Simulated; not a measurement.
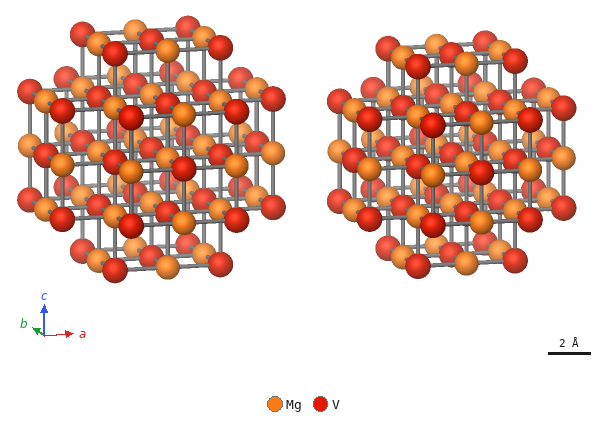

Two geometries of solid MgV (a generated structure, set up in Fm-3m), drawn at one scale. One is the start of a relaxation, the other its converged end. A ball-and-stick model of the conventional cell (4 times the calculation's cell), seen slightly off an axis. Lengths and directions refer to the drawn axes.

Level of theory: DFT, PAW plane waves, PBE. Set-up: plane-wave cutoff 420 eV; k-point mesh 12 × 12 × 12; occupations fermi dirac; smearing width 0.0127 eV; no spin polarisation; cell and atoms relaxed; at most 80 steps.

Q: Which one is relaxed?

A: The left one is the relaxed one. The start is a swapped structure. The energy falls by 253 meV per atom in 5 accepted moves (7 points after the start). All forces vanish by symmetry, so only the cell relaxes. Pressure: 24.36 GPa at the start and 0.05 GPa at the end. At 2 points the geometry stayed and the basis and grid were re-selected for the new cell (energy shift of 3.7 meV per atom at most each time). The atoms keep their places relative to the cell (all moves are under 0.005 Å). The volume changes by +27.9 %, with a = b = c 4.885 → 5.303 Å (+8.5 %). Among the contacts that change: Mg–V 2.443 → 2.651 Å. The space group stays Fm-3m (No. 225).

The run behind this (2 atoms in its input) needed 13 s on 2 threads of Arm Neoverse V2. The command was `dft run input.yaml --threads 2 --pin off --max-ram 3584MiB --backend cpu --events-out ev --progress --plain --runs-dir out`. The host was shared, so the time is rough. The program was a development build.
